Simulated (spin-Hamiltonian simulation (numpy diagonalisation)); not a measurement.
# A silicon-centred radical: resonance fields against angle

Each point is a computed resonance of a silicon-centred radical at 9.4 GHz for one direction of the field in the zx plane. Spin S = 1/2; g⊥ = 2.0042 and g∥ = 2.0011. Nuclei are left out.

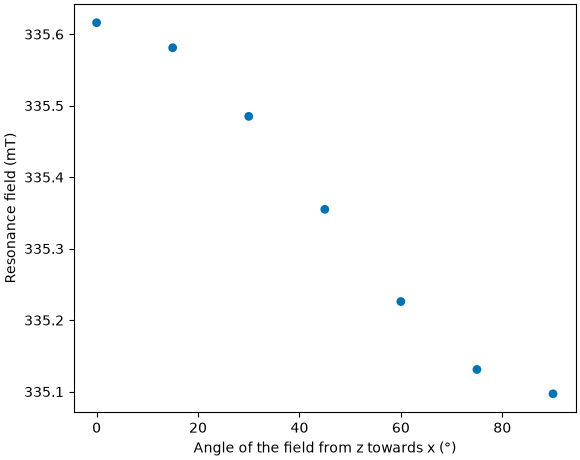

A spin 1/2 has one line at each angle. It sits at 335.6 mT with the field along z and at 335.1 mT along x, which gives g = 2.001 and 2.004 by hν = g μ_B B. In between g follows g² = gz² cos²θ + gx² sin²θ.
